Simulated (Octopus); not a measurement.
**HBS (hydrogen boron sulfide), step by step**

Wanted: a series of 26 runs (PZ81 LDA) of BHS. The setting varied is the potential filter, grid spacing. 

Program for the calculation: Octopus 16.4.

19 further runs of the same task are left out: 19 set aside as unsound or not needed.

## Step 1: The structure to begin with

The species is HBS (3 atoms), meant as a singlet with charge 0. SMILES: `B=S`. The coordinates come from a PBE0-D4/def2-TZVP relaxation.

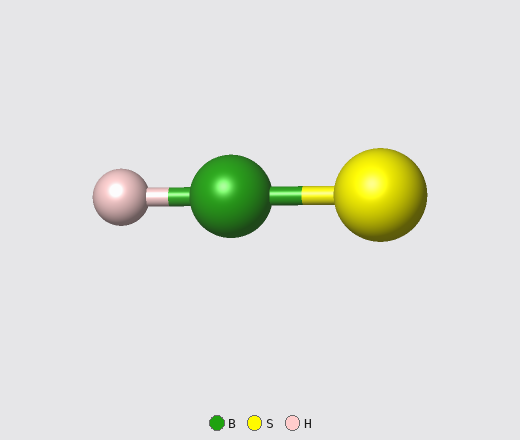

Viewed from a chosen angle; boron green, sulfur yellow, hydrogen pink.

## Step 2: Energy and forces at PZ81 LDA (scalar, in the pseudopotentials, hgh_lda potentials, box margin 4.5 angstrom, extra states 0, grid spacing 0.169 angstrom, mix field default) (run 1)

Run with:

```bash
OMP_NUM_THREADS=1 octopus > gs.log
```

The log of the run:

```text
Version                : 16.4
************************** Calculation Mode **************************
Input: [CalculationMode = gs]
Input: [SpinComponents = unpolarized]
******************************* Space ********************************
Octopus will run in 3 dimension(s).
Octopus will treat the system as periodic in 0 dimension(s).
Input: [AllElectronType = no]
Input: [PseudopotentialSet = hgh_lda]
Reading Coordinates from Coordinates block
****************************** Species *******************************
  Species 'B'
    type             : pseudopotential
    file format      : HGH
    valence charge   : 3.0
    atomic number    :   5
    form on file     : kleinman-bylander
    lmax             : 1
    llocal           : -1
    projectors per l : 3
    total projectors : 6
    application form : kleinman-bylander
    orbitals         :  4
    bound orbitals   :  4
  Species 'S'
    type             : pseudopotential
    file format      : HGH
    valence charge   : 6.0
    atomic number    :  16
    form on file     : kleinman-bylander
    lmax             : 1
    llocal           : -1
    projectors per l : 3
    total projectors : 6
    application form : kleinman-bylander
    orbitals         :  4
    bound orbitals   :  4
  Species 'H'
    type             : pseudopotential
    file format      : HGH
    valence charge   : 1.0
    atomic number    :   1
    form on file     : kleinman-bylander
    lmax             :-1
    llocal           : -1
    projectors per l : 3
    total projectors : 0
    application form : local
    orbitals         :  1
    bound orbitals   :  1
***************************** Symmetries *****************************
Symmetry elements :
Symmetry group    : C1
Input: [CurvMethod = curv_affine]
Input: [DerivativesStencil = stencil_star]
Input: [SmearingFunction = semiconducting]
Input: [SymmetrizeDensity = no]
******************************* States *******************************
Total electronic charge  =       10.000
Number of states         =        5
States block-size        =        4
************************** Parallelization ***************************
Info: Octopus will run in *serial*
******************************** Grid ********************************
Simulation Box:
  Type = minimum
  Radius  [A] =   4.500
Main mesh:
  Spacing [A] = ( 0.169, 0.169, 0.169)    volume/point [A^3] =      0.00483
  # inner mesh =     115292
  # total mesh =     160149
  Grid Cutoff [eV] =  1316.585996    Grid Cutoff [Ry] =    96.767294
Input: [StatesPack = yes]
Input: [StatesOrthogonalization = cholesky_serial]
**************************** Theory Level ****************************
Input: [TheoryLevel = kohn_sham]
Exchange-correlation:
  Exchange
    Slater exchange (LDA)
  Correlation
    Perdew & Zunger (Modified) (LDA)
****************************** Hartree *******************************
Input: [DressedOrbitals = no]
The chosen Poisson solver is 'interpolating scaling functions'
Input: [FilterPotentials = filter_none]
Info: Pseudopotential for B
  Radii for localized parts:
    local part     =  1.0 A
    non-local part =  1.0 A
    orbitals       =  5.6 A
Info: Pseudopotential for S
  Radii for localized parts:
    local part     =  0.9 A
    non-local part =  1.1 A
    orbitals       =  4.6 A
Info: Pseudopotential for H
  Radii for localized parts:
    local part     =  0.4 A
    non-local part =  0.0 A
    orbitals       =  4.6 A
Input: [RelativisticCorrection = non_relativistic]
Input: [DFTULevel = dft_u_none]
Input: [MagneticConstrain = 0]
****************** Approximate memory requirements *******************
Mesh
  global  :       1.2 MiB
  local   :       4.9 MiB
  total   :       6.1 MiB
States
  real    :       6.1 MiB (par_kpoints + par_states + par_domains)
  complex :      12.2 MiB (par_kpoints + par_states + par_domains)
Info: Generating external potential
      done.
Input: [InteractionTiming = timing_exact]
Info: Octopus initialization completed.
Info: Starting calculation mode.
Info: Allocating ground state wave-functions
      Block       1 contains       4 states:       1 -       4
      Block       2 contains       1 states:       5 -       5
Info: Ground-state allocation done.
**************************** Eigensolver *****************************
Input: [Eigensolver = cg]
Input: [Preconditioner = pre_filter]
Input: [PreconditionerFilterFactor = 0.5000]
Input: [SubspaceDiagonalization = standard]
Input: [MixField = potential] (what to mix during SCF cycles)
Input: [MixingScheme = broyden]
Info: Mixing uses    4 steps and restarts after   20 steps.
Input: [LCAOStart = lcao_states]
Input: [LCAOScaleFactor = 1.000]
Input: [LCAOMaximumOrbitalRadius = 10.58 A]
Info: Double-precision storage for     4 extra orbitals will be allocated.
Info: Unnormalized total charge =      9.999102
Info: Renormalized total charge =     10.000000
Info: Setting up Hamiltonian.
Info: Performing initial LCAO calculation with      9 orbitals.
Info: Getting Hamiltonian matrix elements.
Eigenvalues [eV]
 #st  Spin   Eigenvalue      Occupation
   1   --   -20.545429       2.000000
   2   --   -13.250928       2.000000
   3   --   -10.837410       2.000000
   4   --    -9.094103       2.000000
   5   --    -9.093610       2.000000
Info: Ground-state restart information will be written to 'restart/gs'.
Info: SCF using real wavefunctions.
Info: Starting SCF iteration.
*********************** SCF CYCLE ITER #    1 ************************
 etot  = -4.01989432E+02 abs_ev   =  6.57E+00 rel_ev   =  4.97E-02
 ediff =        1.48E+01 abs_dens =  1.62E+00 rel_dens =  1.62E-01
Converged eigenvectors: 0
#  State  Eigenvalue [eV]  Occupation    Error
      1      -21.181584    2.000000   ( 7.8E-02)
      2      -14.230840    2.000000   ( 1.0E-01)
      3      -11.656772    2.000000   ( 7.8E-02)
      4       -9.518123    2.000000   ( 5.0E-02)
      5       -9.517816    2.000000   ( 5.0E-02)
                                                                     ^
*********************** SCF CYCLE ITER #    2 ************************
 etot  = -3.93082109E+02 abs_ev   =  9.40E+00 rel_ev   =  7.66E-02
 ediff =        3.27E-01 abs_dens =  1.46E-01 rel_dens =  1.46E-02
Converged eigenvectors: 0
#  State  Eigenvalue [eV]  Occupation    Error
      1      -19.913979    2.000000   ( 1.3E-02)
      2      -13.214405    2.000000   ( 1.4E-02)
      3      -10.884768    2.000000   ( 1.2E-02)
      4       -8.695156    2.000000   ( 8.0E-03)
      5       -8.694884    2.000000   ( 8.2E-03)
                                                                     ^
[eigenvalue tables of the cycles between left out]
*********************** SCF CYCLE ITER #    3 ************************
 etot  = -3.59770718E+02 abs_ev   =  2.01E+01 rel_ev   =  1.96E-01
 ediff =        1.22E+00 abs_dens =  7.57E-01 rel_dens =  7.57E-02
*********************** SCF CYCLE ITER #    4 ************************
 etot  = -3.72669246E+02 abs_ev   =  8.31E+00 rel_ev   =  7.49E-02
 ediff =        4.74E-01 abs_dens =  2.59E-01 rel_dens =  2.59E-02
*********************** SCF CYCLE ITER #    5 ************************
 etot  = -3.75068155E+02 abs_ev   =  8.21E-01 rel_ev   =  7.35E-03
 ediff =        8.82E-02 abs_dens =  2.41E-01 rel_dens =  2.41E-02
*********************** SCF CYCLE ITER #    6 ************************
 etot  = -3.73710266E+02 abs_ev   =  8.65E-01 rel_ev   =  7.80E-03
 ediff =        4.99E-02 abs_dens =  4.39E-01 rel_dens =  4.39E-02
*********************** SCF CYCLE ITER #    7 ************************
 etot  = -3.71215941E+02 abs_ev   =  1.44E+00 rel_ev   =  1.32E-02
 ediff =        9.17E-02 abs_dens =  7.66E-02 rel_dens =  7.66E-03
*********************** SCF CYCLE ITER #    8 ************************
 etot  = -3.69823975E+02 abs_ev   =  7.25E-01 rel_ev   =  6.66E-03
 ediff =        5.12E-02 abs_dens =  9.38E-02 rel_dens =  9.38E-03
*********************** SCF CYCLE ITER #    9 ************************
 etot  = -3.70462554E+02 abs_ev   =  3.65E-01 rel_ev   =  3.34E-03
 ediff =        2.35E-02 abs_dens =  1.75E-02 rel_dens =  1.75E-03
*********************** SCF CYCLE ITER #   10 ************************
 etot  = -3.70716276E+02 abs_ev   =  1.27E-01 rel_ev   =  1.16E-03
 ediff =        9.32E-03 abs_dens =  9.19E-03 rel_dens =  9.19E-04
*********************** SCF CYCLE ITER #   11 ************************
 etot  = -3.70668879E+02 abs_ev   =  3.49E-02 rel_ev   =  3.19E-04
 ediff =        1.74E-03 abs_dens =  9.44E-03 rel_dens =  9.44E-04
*********************** SCF CYCLE ITER #   12 ************************
 etot  = -3.70641275E+02 abs_ev   =  1.72E-02 rel_ev   =  1.57E-04
 ediff =        1.01E-03 abs_dens =  1.35E-03 rel_dens =  1.35E-04
*********************** SCF CYCLE ITER #   13 ************************
 etot  = -3.70646926E+02 abs_ev   =  5.10E-03 rel_ev   =  4.67E-05
 ediff =        2.08E-04 abs_dens =  2.82E-03 rel_dens =  2.82E-04
*********************** SCF CYCLE ITER #   14 ************************
 etot  = -3.70648073E+02 abs_ev   =  1.74E-03 rel_ev   =  1.60E-05
 ediff =        4.21E-05 abs_dens =  5.49E-04 rel_dens =  5.49E-05
*********************** SCF CYCLE ITER #   15 ************************
 etot  = -3.70647572E+02 abs_ev   =  1.27E-04 rel_ev   =  1.16E-06
 ediff =        1.84E-05 abs_dens =  8.18E-05 rel_dens =  8.18E-06
*********************** SCF CYCLE ITER #   16 ************************
 etot  = -3.70648004E+02 abs_ev   =  5.48E-04 rel_ev   =  5.02E-06
 ediff =        1.59E-05 abs_dens =  3.77E-04 rel_dens =  3.77E-05
*********************** SCF CYCLE ITER #   17 ************************
 etot  = -3.70650005E+02 abs_ev   =  1.27E-03 rel_ev   =  1.17E-05
 ediff =        7.35E-05 abs_dens =  9.23E-05 rel_dens =  9.23E-06
*********************** SCF CYCLE ITER #   18 ************************
 etot  = -3.70650128E+02 abs_ev   =  2.20E-05 rel_ev   =  2.01E-07
 ediff =        4.52E-06 abs_dens =  3.79E-05 rel_dens =  3.79E-06
*********************** SCF CYCLE ITER #   19 ************************
 etot  = -3.70650212E+02 abs_ev   =  5.18E-05 rel_ev   =  4.74E-07
 ediff =        3.08E-06 abs_dens =  6.43E-05 rel_dens =  6.43E-06
*********************** SCF CYCLE ITER #   20 ************************
 etot  = -3.70650306E+02 abs_ev   =  1.40E-04 rel_ev   =  1.28E-06
 ediff =        3.48E-06 abs_dens =  6.70E-05 rel_dens =  6.70E-06
*********************** SCF CYCLE ITER #   21 ************************
 etot  = -3.70650267E+02 abs_ev   =  1.39E-05 rel_ev   =  1.27E-07
 ediff =        1.44E-06 abs_dens =  4.20E-06 rel_dens =  4.20E-07
Converged eigenvectors: 0
#  State  Eigenvalue [eV]  Occupation    Error
      1      -18.267885    2.000000   ( 1.9E-07)
      2      -11.791523    2.000000   ( 1.7E-07)
      3       -9.465077    2.000000   ( 2.3E-07)
      4       -7.541172    2.000000   ( 1.4E-07)
      5       -7.540938    2.000000   ( 1.4E-07)
                                                                     ^
*********************** SCF CYCLE ITER #   22 ************************
 etot  = -3.70650287E+02 abs_ev   =  2.72E-06 rel_ev   =  2.49E-08
 ediff =        7.50E-07 abs_dens =  6.52E-06 rel_dens =  6.52E-07
Converged eigenvectors: 0
#  State  Eigenvalue [eV]  Occupation    Error
      1      -18.267888    2.000000   ( 2.0E-07)
      2      -11.791514    2.000000   ( 1.9E-07)
      3       -9.465079    2.000000   ( 2.4E-07)
      4       -7.541175    2.000000   ( 1.3E-07)
      5       -7.540940    2.000000   ( 1.3E-07)
                                                                     ^
Info: SCF converged in   22 iterations
** Warning:
**   Some of the states are not fully converged!
Info: Number of matrix-vector products:       1270
Octopus emitted 1 warning.
```

Run time: 27 s. Hardware: 1 thread of AMD EPYC (Zen 3), shared host; peak memory 0.11 GiB.

(Continued in part 2 of 3.)
